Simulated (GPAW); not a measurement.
# CuO (P-6m2) in GPAW: convergence with k mesh

Aim: find how far k mesh must go before the results for CuO settle, at PBE. This setting moves, with any that are tied to it; all else stays.

All numbers are computed with GPAW 26.7.0; they aren't measurements. Logs are shortened: lines on timing, memory, paths and dates and some standing lists are left out, and cuts for length are marked. The log counts tension as positive stress, the text compression.

## (1) Starting point

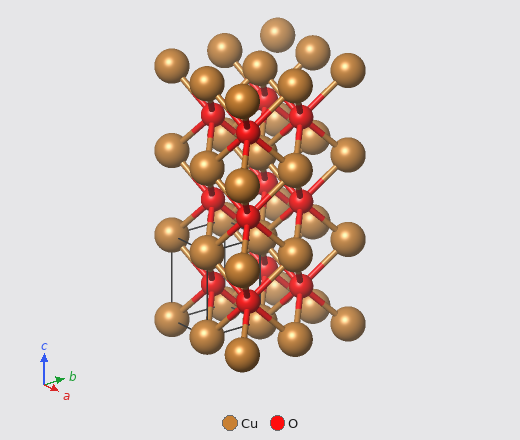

The structure, seen slightly off an axis (copper orange, oxygen red).

Measurements of this composition are mostly on another form, of space group No. 15.

## (2) With k mesh 3 × 3 × 2

File run.py:

```python
from ase.dft.bandgap import bandgap
from ase.io import read, write
from ase.units import GPa
from gpaw import GPAW, PW

atoms = read('CuO.xyz')

calc = GPAW(mode=PW(800),
            xc='PBE',
            kpts={'size': (3, 3, 2), 'gamma': True},
            occupations={'name': 'fermi-dirac', 'width': 0.05},
            nbands=19,
            convergence={'density': 1e-05, 'energy': 1e-05},
            maxiter=100,
            txt='gpaw.txt')
atoms.calc = calc
energy = atoms.get_potential_energy()
forces = atoms.get_forces()
stress = atoms.get_stress()
calc.write('gs.gpw')
write('result.traj', atoms)
print(f'Energy: {energy:.6f} eV')
print('Forces (eV/A):')
print(forces.round(4))
print('Stress (GPa):', (stress / GPa).round(3))
print('Fermi level:', round(calc.get_fermi_level(), 4), 'eV')
print(f'Gap: {bandgap(calc)[0]:.4f} eV, direct: {bandgap(calc, direct=True)[0]:.4f} eV')
```

File CuO.xyz:

```xyz
2
Lattice="2.8363251093 0.0000000000 0.0000000000 -1.4181625547 2.4563295981 0.0000000000 0.0000000000 0.0000000000 2.7681127800" Properties=species:S:1:pos:R:3 pbc="T T T"
Cu     0.0000000000      0.0000000000      0.0000000000
O      1.4181625548      0.8187765326      1.3840563900
```

Potentials or basis: GPAW PAW data sets (gpaw-data 1.2.1), pw.

Command:

```sh
OMP_NUM_THREADS=1 python run.py
```

gpaw.txt:

```text
__  _  _
 | _ |_)|_||  |
 |__||  | ||/\| - 26.7.0

Input parameters:
  mode=PW(ecut=800.0),
  convergence={'density': 1e-05, 'energy': 1e-05},
  kpts=MonkhorstPack(size=(3, 3, 2), gamma=True),
  maxiter=100,
  nbands=19,
  occupations=Occupations(name='fermi-dirac', width=0.05),
  xc=XC(name='PBE')

Diagonalizing LCAO Hamiltonian
Converting LCAO to pw mode

           O

       Cu

Atoms  # Å, Bohr magnetons
|   | symbol |        x |        y |        z |    initial magnetic moments |
|---|--------|----------|----------|----------|-----------------------------|
| 0 |     Cu | 0.000000 | 0.000000 | 0.000000 | ( 0.0000,  0.0000,  0.0000) |
| 1 |      O | 1.418163 | 0.818777 | 1.384056 | ( 0.0000,  0.0000,  0.0000) |

Unit cell  # Å
| periodic |         x |        y |        z |  lengths |     angles |
|----------|-----------|----------|----------|----------|------------|
|      yes |  2.836325 | 0.000000 | 0.000000 | 2.836325 |  90.000000 |
|      yes | -1.418163 | 2.456330 | 0.000000 | 2.836325 |  90.000000 |
|      yes |  0.000000 | 0.000000 | 2.768113 | 2.768113 | 120.000000 |

Number of symmetries: 12
Symmetry operations  # r_c * U_cc + t_c -> r_c
|    | kind |            matrix            |
|----|------|------------------------------|
|  0 |  σ   |  1, 1, 0,  0,-1, 0,  0, 0, 1 |
|  1 |  C2  |  1, 1, 0,  0,-1, 0,  0, 0,-1 |
|  2 |  E   |  1, 0, 0,  0, 1, 0,  0, 0, 1 |
|  3 |  σ   |  1, 0, 0,  0, 1, 0,  0, 0,-1 |
|  4 |  C3  |  0, 1, 0, -1,-1, 0,  0, 0, 1 |
|  5 |  S3  |  0, 1, 0, -1,-1, 0,  0, 0,-1 |
|  6 |  σ   |  0,-1, 0, -1, 0, 0,  0, 0, 1 |
|  7 |  C2  |  0,-1, 0, -1, 0, 0,  0, 0,-1 |
|  8 |  σ   | -1, 0, 0,  1, 1, 0,  0, 0, 1 |
|  9 |  C2  | -1, 0, 0,  1, 1, 0,  0, 0,-1 |
| 10 |  C3  | -1,-1, 0,  1, 0, 0,  0, 0, 1 |
| 11 |  S3  | -1,-1, 0,  1, 0, 0,  0, 0,-1 |

BZ-sampling:
  Number of BZ points: 18
  Number of IBZ points: 6

  Monkhorst-Pack size: [3, 3, 2]
  Monkhorst-Pack shift: [0.0, 0.0, 0.25]

K-points  # in reciprocal-cell coordinates
|   |                                coordinates |     weight |
|---|--------------------------------------------|------------|
| 0 | (  0.00000000,   0.00000000,   0.00000000) | 0.05555556 |
| 1 | (  0.00000000,   0.00000000,   0.50000000) | 0.05555556 |
| 2 | (  0.33333333,   0.00000000,   0.00000000) | 0.33333333 |
| 3 | (  0.33333333,   0.00000000,   0.50000000) | 0.33333333 |
| 4 | (  0.33333333,   0.33333333,   0.00000000) | 0.11111111 |
| 5 | (  0.33333333,   0.33333333,   0.50000000) | 0.11111111 |

Plane wave coefficients: 1021
Cutoff: 800.0 eV

Spin-components: 1 (collinear spins)
Bands:           19
Projectors:      11
Spin-degeneracy: 2
Datatype:        complex128

Parallelization:
  kpt:    1
  domain: 1
  band:   1

Density:
  Valence electrons: 17.0
  Components: 1
  Grid points: [20 20 20]
  Charge: 0.0  # |e|

Potential:
  Grid points: [20 20 20]

species:
  Cu:
    name:    Copper
    Z:       29.0
    valence: 11
    core:    18
    charge:  0.0  # [|e|]
    compensation charges:
      type: gauss
      rc: 0.33  # [Å]
      lmax: 2
    cutoffs:
      filter: 2.06  # [Å]
      core: 2.43  # [Å]
    projectors
    | kind |    occ | energy [eV] | rcut [Å] |
    |------|--------|-------------|----------|
    |   4s |  1.000 |      -4.609 |    1.164 |
    |   4p |  0.000 |      -0.698 |    1.164 |
    |   3d | 10.000 |      -5.039 |    1.058 |
    |    s |        |      22.603 |    1.164 |
    |    p |        |      26.513 |    1.164 |
    |    d |        |      22.172 |    1.058 |

    Using partial waves for Cu as LCAO basis

  O:
    name:    Oxygen
    Z:       8.0
    valence: 6
    core:    2
    charge:  0.0  # [|e|]
    compensation charges:
      type: gauss
      rc: 0.21  # [Å]
      lmax: 2
    cutoffs:
      filter: 1.17  # [Å]
      core: 0.83  # [Å]
    projectors
    | kind |    occ | energy [eV] | rcut [Å] |
    |------|--------|-------------|----------|
    |   2s |  2.000 |     -23.961 |    0.688 |
    |   2p |  4.000 |      -9.029 |    0.598 |
    |    s |        |       3.251 |    0.688 |
    |    p |        |      18.182 |    0.598 |
    |    d |        |       0.000 |    0.619 |

    Using partial waves for O as LCAO basis

Reference energy: -47062.304142  # eV

eigensolver:
  PPCG
  Converge bands: occupied
  niter=2

density mixing:
  MSR1-Mixer
  Pratt-step length: 0.05
  Maximum mixing coefficient: 0.75
  Old densities: 10
  SVD Regularization: 0.005
  Good broyden scale: 1.0
  Trust region scale: 1.0
  Backstep threshold: 4.0
  History deletion threshold: 6.0
  Fourier metric: weight=20.0, sigma=0.015

occupation numbers:
  Fermi-Dirac:
    width: 0.0500  # eV

poisson solver:
  ecut: 6400.0  # eV

xc functional:
  name: PBE with 2 nearest neighbor stencil

convergence criteria:
- Maximum integral of absolute [dens]ity change: 1e-05 electrons / valence electron
- Maximum [total energy] change in last 3 cyles: 1e-05 eV / valence electron
- Maximum integral of absolute [eigenst]ate change: 4e-08 eV^2 / valence electron
maximum number of iterations: 100

SCF iterations
|iter     | |      energy | eigst |  dens |
|---------|-|-------------|-------|-------|
|iter:   1| |  -12.194743 | -0.07 |       |
|iter:   2| |  -10.842151 | -2.12 | -0.88 |
|iter:   3| |   -9.190743 | -1.46 | -0.97 |
|iter:   4| |   -9.119452 | -2.91 | -1.48 |
|iter:   5| |   -9.102503 | -3.42 | -1.73 |
|iter:   6| |   -9.101103 | -4.09 | -2.35 |
|iter:   7| |   -9.100629 | -4.85 | -2.58 |
|iter:   8| |   -9.100640 | -6.43 | -3.34 |
|iter:   9| |   -9.100638c| -7.71c| -4.03 |
|iter:  10| |   -9.100638c| -7.86c| -4.84 |
|iter:  11| |   -9.100638c| -8.70c| -5.37c|

Converged in 11 steps
Energy contributions relative to reference atoms: (reference = -47062.304142)

Energy contributions:
  Kinetic:           0.720805
  Coulomb:          -2.585615
  Zero:              0.291924
  External:          0.000000
  Xc:               -7.519487
  Entropy:          -0.016531
  Spinorbit:         0.000000
  ----------------------------
  Free energy:      -9.108904
  Extrapolated:     -9.100638

dipole moment: (-2.583695, -5.525567, -5.930977)  # |e|*Ang

Fermi level: 7.029
Eigenvalues  # (at kpt = [0.000, 0.000, 0.000])
| band index |      eig [eV] | occ [0-2] |
|------------|---------------|-----------|
|          0 |       -12.475 |     2.000 |
|          1 |         3.140 |     2.000 |
|          2 |         3.140 |     2.000 |
|          3 |         3.450 |     2.000 |
|          4 |         4.177 |     2.000 |
|          5 |         4.923 |     2.000 |
[... 9 lines left out ...]
|         15 |        32.993 |     0.000 |
|         16 |        32.993 |     0.000 |
|        ... |               |           |
|         18 |        38.601 |     0.000 |

No gap
No difference between direct/indirect transitions

Forces  # eV/Ang
|        x |        y |       z |
|----------|----------|---------|
| -0.00000 |  0.00000 | 0.00000 |  # Cu   0
| -0.00000 | -0.00000 | 0.00000 |  # O    1

Stress tensor  # eV/Ang^3
|         x |         y |         z |
|-----------|-----------|-----------|
| -0.000050 | -0.000000 |  0.000000 |
| -0.000000 | -0.000050 |  0.000000 |
|  0.000000 |  0.000000 | -0.007462 |

# Writing to gs.gpw (mode='')
```

Run time: 4.3 s. Hardware: 1 thread of Arm Neoverse V1, shared host; peak memory 0.13 GiB.

Results:

| Quantity | Value |
| --- | --- |
| Free energy | -9.1089 eV |
| Pressure | 0.4 GPa |
| Band gap on the k mesh | none (metal or under the smearing width) |

## (3) With k mesh 4 × 4 × 3

Changes to run.py since step 2:

```diff
@@ -9,3 +9,3 @@
             xc='PBE',
-            kpts={'size': (3, 3, 2), 'gamma': True},
+            kpts={'size': (4, 4, 3), 'gamma': True},
             occupations={'name': 'fermi-dirac', 'width': 0.05},
```

CuO.xyz is that of step 2.

Potentials or basis: GPAW PAW data sets (gpaw-data 1.2.1), pw.

Command:

```sh
OMP_NUM_THREADS=1 python run.py
```

Wall time 5 s (1 thread of Arm Neoverse V1, shared host); peak memory 0.14 GiB.

Results:

```yaml
Free_energy: -9.2241 eV
Pressure: 1.3 GPa
Band_gap_on_the_k_mesh: none (metal or under the smearing width)
```

## (4) With k mesh 5 × 5 × 4

Changes to run.py since step 3:

```diff
@@ -9,3 +9,3 @@
             xc='PBE',
-            kpts={'size': (4, 4, 3), 'gamma': True},
+            kpts={'size': (5, 5, 4), 'gamma': True},
             occupations={'name': 'fermi-dirac', 'width': 0.05},
```

CuO.xyz is that of step 3.

Command:

```sh
OMP_NUM_THREADS=1 python run.py
```

Run time: 6.9 s. Hardware: 1 thread of Arm Neoverse V1, shared host; peak memory 0.14 GiB.

Results:

* Free energy: -9.3056 eV
* Pressure: 0.7 GPa
* Band gap on the k mesh: none (metal or under the smearing width)

## (5) With k mesh 6 × 6 × 5

Changes to run.py since step 4:

```diff
@@ -9,3 +9,3 @@
             xc='PBE',
-            kpts={'size': (5, 5, 4), 'gamma': True},
+            kpts={'size': (6, 6, 5), 'gamma': True},
             occupations={'name': 'fermi-dirac', 'width': 0.05},
```

CuO.xyz is that of step 4.

Command:

```sh
OMP_NUM_THREADS=1 python run.py
```

Run time: 8.8 s. Hardware: 1 thread of Arm Neoverse V1, shared host; peak memory 0.14 GiB.

It converged, with:

- Free energy: -9.3227 eV
- Pressure: 0.4 GPa
- Band gap on the k mesh: none (metal or under the smearing width)

## (6) With k mesh 7 × 7 × 6

Changes to run.py since step 5:

```diff
@@ -9,3 +9,3 @@
             xc='PBE',
-            kpts={'size': (6, 6, 5), 'gamma': True},
+            kpts={'size': (7, 7, 6), 'gamma': True},
             occupations={'name': 'fermi-dirac', 'width': 0.05},
```

CuO.xyz is that of step 5.

Potentials or basis: GPAW PAW data sets (gpaw-data 1.2.1), pw.

Command:

```sh
OMP_NUM_THREADS=1 python run.py
```

Wall time 12 s (1 thread of Arm Neoverse V1, shared host); peak memory 0.15 GiB.

It converged, with:

```
Free energy            : -9.2974 eV
Pressure               : 0.7 GPa
Band gap on the k mesh : none (metal or under the smearing width)
```

## (7) With k mesh 8 × 8 × 7

Changes to run.py since step 6:

```diff
@@ -9,3 +9,3 @@
             xc='PBE',
-            kpts={'size': (7, 7, 6), 'gamma': True},
+            kpts={'size': (8, 8, 7), 'gamma': True},
             occupations={'name': 'fermi-dirac', 'width': 0.05},
```

CuO.xyz is that of step 6.

Command:

```sh
OMP_NUM_THREADS=1 python run.py
```

Wall time 16 s (1 thread of Arm Neoverse V1, shared host); peak memory 0.15 GiB.

The run converged. Its results:

* Free energy: -9.3000 eV
* Pressure: 0.7 GPa
* Band gap on the k mesh: none (metal or under the smearing width)

## (8) With k mesh 10 × 10 × 9

Changes to run.py since step 7:

```diff
@@ -9,3 +9,3 @@
             xc='PBE',
-            kpts={'size': (8, 8, 7), 'gamma': True},
+            kpts={'size': (10, 10, 9), 'gamma': True},
             occupations={'name': 'fermi-dirac', 'width': 0.05},
```

CuO.xyz is that of step 7.

Command:

```sh
OMP_NUM_THREADS=1 python run.py
```

Wall time 24 s (1 thread of Arm Neoverse V1, shared host); peak memory 0.16 GiB.

The run converged. Its results:

```
Free energy            : -9.3041 eV
Pressure               : 0.6 GPa
Band gap on the k mesh : none (metal or under the smearing width)
```

## (9) With k mesh 12 × 12 × 10

Changes to run.py since step 8:

```diff
@@ -9,3 +9,3 @@
             xc='PBE',
-            kpts={'size': (10, 10, 9), 'gamma': True},
+            kpts={'size': (12, 12, 10), 'gamma': True},
             occupations={'name': 'fermi-dirac', 'width': 0.05},
```

CuO.xyz is that of step 8.

Potentials or basis: GPAW PAW data sets (gpaw-data 1.2.1), pw.

Command:

```sh
OMP_NUM_THREADS=1 python run.py
```

Wall time 38 s (1 thread of Arm Neoverse V1, shared host); peak memory 0.19 GiB.

It converged, with:

```yaml
Free_energy: -9.3037 eV
Pressure: 0.6 GPa
Band_gap_on_the_k_mesh: none (metal or under the smearing width)
```

## (10) With k mesh 14 × 14 × 13

Changes to run.py since step 9:

```diff
@@ -9,3 +9,3 @@
             xc='PBE',
-            kpts={'size': (12, 12, 10), 'gamma': True},
+            kpts={'size': (14, 14, 13), 'gamma': True},
             occupations={'name': 'fermi-dirac', 'width': 0.05},
```

CuO.xyz is that of step 9.

Command:

```sh
OMP_NUM_THREADS=1 python run.py
```

It took 54 s on 1 thread of Arm Neoverse V1, shared host; peak memory 0.22 GiB.

It converged, with:

```yaml
Free_energy: -9.3046 eV
Pressure: 0.6 GPa
Band_gap_on_the_k_mesh: none (metal or under the smearing width)
```

## (11) The series at a glance

```csv
k mesh,"energy less the tightest run, at zero smearing (meV/atom)",pressure (GPa),SCF cycles,CPU time (s),peak memory (GiB)
3 × 3 × 2,96.59,0.40,11,4.2,0.13
4 × 4 × 3,45.90,1.30,11,5,0.14
5 × 5 × 4,0.84,0.73,11,6.9,0.14
6 × 6 × 5,-10.68,0.40,11,8.8,0.14
7 × 7 × 6,4.65,0.72,11,12,0.15
8 × 8 × 7,3.88,0.71,11,16,0.15
10 × 10 × 9,0.10,0.59,11,24,0.16
12 × 12 × 10,0.88,0.64,11,38,0.19
14 × 14 × 13,0.00,0.61,11,54,0.22
```

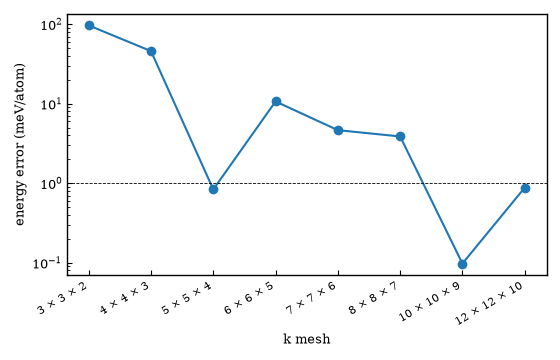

Size of the energy error against the tightest run, which is left out; errors under 0.01 meV/atom are drawn at 0.01, and the dashed line marks 1 meV/atom.

Against the tightest run, the energy stays within 1 meV/atom from 10 × 10 × 9 on; the pressure stays within 0.1 GPa from 10 × 10 × 9 on. Meshes of other sizes hit other points, so gaps and Fermi surfaces needn't settle smoothly. The tightest run that finished is the yardstick and may itself not be fully converged.

Caveats: an odd number of electrons without spin polarisation forces a metal; a magnetic or distorted state may lie lower; the run has no spin polarisation; semilocal functionals often make such compounds metallic where correlation or magnetic order opens a gap, which also shifts bond lengths.
